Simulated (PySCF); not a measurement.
## NMR shielding calculation, with input and output: CH₁₀Ge₂N₂

- system: CH₁₀Ge₂N₂, SMILES C[NH][GeH2][NH][GeH3]
- method: GIAO B3LYP/6-311G** NMR shielding, non-relativistic, gas phase (PySCF 2.14.0)

The geometry comes from this level: GFN2-xTB. Figures and captions count atoms from 1; the log counts them from 0 in places.

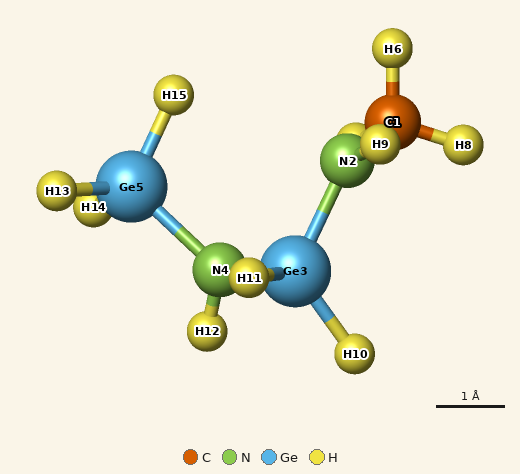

The structure as given in the input (ball-and-stick view, seen at a tilt; atoms are numbered from 1 in the order of the input). Sticks mark near contacts. Bond lengths as drawn: C–H 1.09 to 1.10 Å, C–N 1.45 Å, Ge–H 1.49 to 1.52 Å, Ge–N 1.81 to 1.82 Å and H–N 1.01 Å.

## The input
```
{"job": {"kind": "nmr", "xc": "B3LYP", "basis": "6-311G**", "pop": false}, "charge": 0, "multiplicity": 1}
C     -1.916326    -0.780488     0.324024
N     -1.151796     0.136582     1.152117
Ge    -0.110793     1.439892     0.459232
N      0.974757     0.592937    -0.730907
Ge     2.048018    -0.816682    -0.333749
H     -2.097044    -1.710360     0.868119
H     -1.329241    -1.007309    -0.565461
H     -2.881951    -0.372176     0.006553
H     -1.668926     0.388783     1.983743
H     -0.765594     2.540485    -0.361817
H      0.582809     2.026889     1.664055
H      1.315694     1.181833    -1.475486
H      3.148781    -0.467649     0.630582
H      2.647292    -1.256636    -1.636601
H      1.199906    -1.888113     0.259820
```

The first line tells a small driver script what to run in PySCF; the rest is the geometry in Å.

Run as:
```bash
OMP_NUM_THREADS=1 python <driver script> task.json out
```

## Output
```
coarse grid: 54976 points
cycle   1  E = -4307.5015105222  dE = -3.440e+00  |g| = 2.389e+00  |ddm| = 2.996e+00
cycle   2  E = -4307.2176490700  dE =  2.839e-01  |g| = 2.095e+00  |ddm| = 1.780e+00
cycle   3  E = -4307.6022493845  dE = -3.846e-01  |g| = 7.784e-01  |ddm| = 1.645e+00
cycle   4  E = -4307.6908080414  dE = -8.856e-02  |g| = 2.438e-01  |ddm| = 6.148e-01
cycle   5  E = -4307.7004326377  dE = -9.625e-03  |g| = 3.529e-02  |ddm| = 1.952e-01
cycle   6  E = -4307.7006165349  dE = -1.839e-04  |g| = 1.972e-02  |ddm| = 3.777e-02
cycle   7  E = -4307.7006962337  dE = -7.970e-05  |g| = 1.724e-03  |ddm| = 1.548e-02
cycle   8  E = -4307.7006968828  dE = -6.492e-07  |g| = 4.013e-04  |ddm| = 2.286e-03
final grid: 112992 points
cycle   9  E = -4307.7007729673  dE = -5.877e-08  |g| = 5.653e-04  |ddm| = 1.975e-03
cycle  10  E = -4307.7007728822  dE =  8.513e-08  |g| = 9.114e-04  |ddm| = 1.002e-03
cycle  11  E = -4307.7007730276  dE = -1.454e-07  |g| = 1.064e-04  |ddm| = 6.160e-04
cycle  12  E = -4307.7007730302  dE = -2.641e-09  |g| = 2.461e-05  |ddm| = 1.094e-04
cycle  13  E = -4307.7007730303  dE = -9.186e-11  |g| = 2.494e-06  |ddm| = 1.587e-05
```

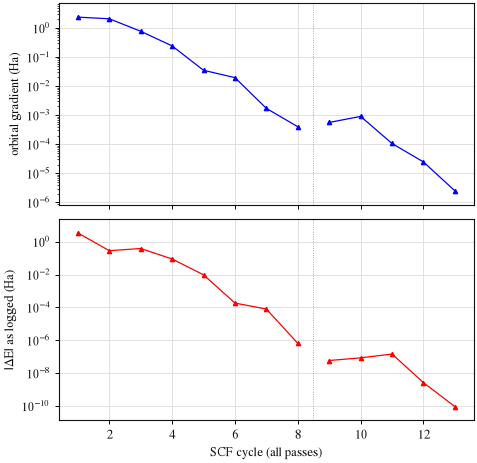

Convergence of the self-consistent field: orbital gradient and size of the energy change against the SCF cycle. The dotted line marks the change from a coarse to the final integration grid. The first 8 cycles use a coarse grid, the final grid takes over at cycle 9, and the field converges after 13 cycles in all.

```
converged SCF energy = -4307.7007730303

GIAO shielding tensors (ppm)
atom      isotropic    diamagn.    paramagn.     s11        s22        s33       span
  0 C      153.939     242.943     -89.004    127.048    148.339    186.430     59.383
  1 N      243.298     314.521     -71.222    203.537    243.634    282.723     79.186
  2 Ge    1328.351    2755.690   -1427.339   1233.973   1296.792   1454.288    220.316
  3 N      274.429     318.144     -43.716    230.584    279.832    312.870     82.286
  4 Ge    1451.840    2754.332   -1302.492   1309.616   1413.291   1632.612    322.996
  5 H       29.381      29.424      -0.042     24.806     26.928     36.411     11.605
  6 H       29.099      30.832      -1.733     23.823     29.802     33.672      9.849
  7 H       29.433      29.164       0.269     24.144     26.931     37.226     13.083
  8 H       32.542      31.320       1.222     22.698     31.080     43.849     21.151
  9 H       26.508      29.469      -2.961     19.390     21.422     38.712     19.322
 10 H       26.909      29.812      -2.903     20.485     21.467     38.775     18.290
 11 H       33.283      31.758       1.526     22.388     30.458     47.004     24.615
 12 H       27.349      28.802      -1.453     20.120     22.578     39.350     19.230
 13 H       27.507      28.860      -1.353     20.503     22.792     39.227     18.725
 14 H       27.498      30.214      -2.716     19.649     25.053     37.794     18.145
```

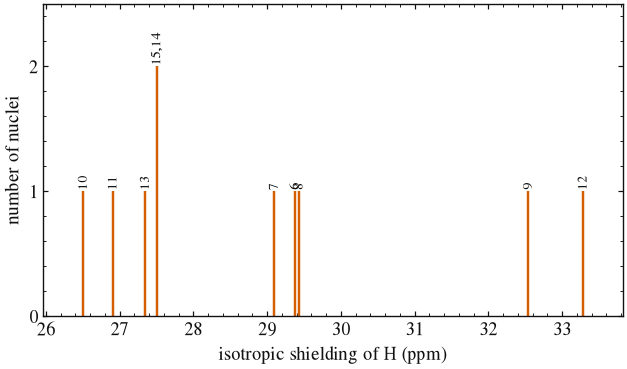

Isotropic shieldings of the hydrogen nuclei in this fixed geometry, labelled by atom number; shielding grows to the right, so chemical shift grows to the left. The least shielded is H10 (26.5 ppm), the most shielded H12 (33.3 ppm).

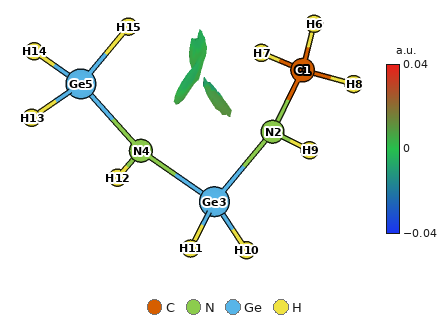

Non-covalent interaction (NCI) plot: the surface where the reduced density gradient is 0.5, for densities under 0.05 a.u., coloured by sign(λ₂)ρ; seen face on.

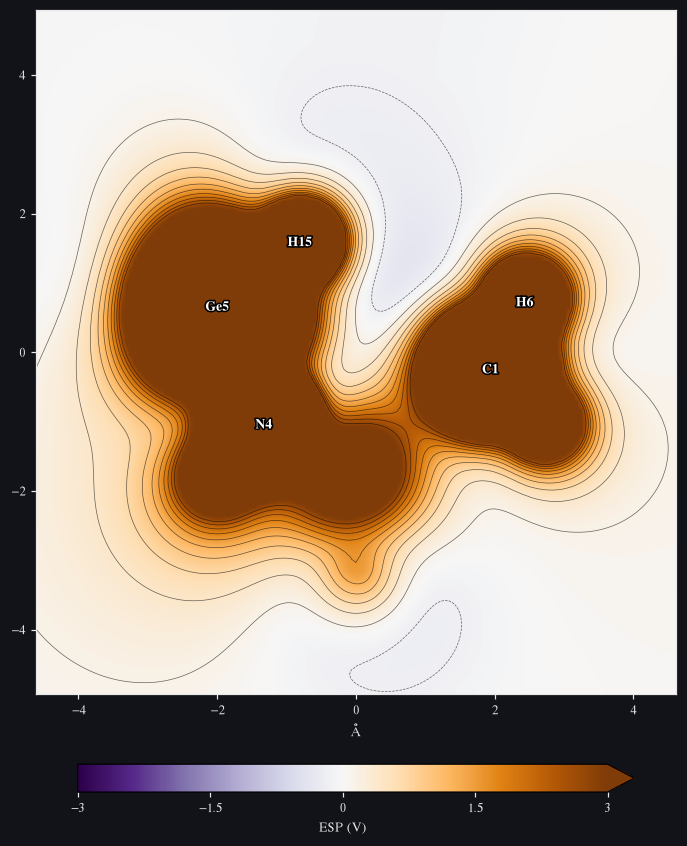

Molecular electrostatic potential on the plane of atoms N4, Ge5 and H15.

## Summary

| quantity | value |
| --- | --- |
| outcome | converged |
| total energy | −4307.700773 hartree |
| HOMO | −6.28 eV |
| LUMO | 0.19 eV |
| dipole moment | 0.79 D |
| isotropic shielding, C | 153.9 ppm |
| isotropic shielding, N | 243.3 to 274.4 ppm |
| isotropic shielding, Ge | 1328.4 to 1451.8 ppm |
| isotropic shielding, H | 26.5 to 33.3 ppm |
| hardware | 1 CPU thread, shared host |
| wall time | 39 s |
| peak memory | 0.95 GiB |

## Remarks

Settings chosen away from the usual ones: B3LYP/6-311G**. Spin–orbit coupling is left out, which matters for the heavy atoms.

Hardware used: one thread of Arm Neoverse V2. The machine was shared with other jobs.
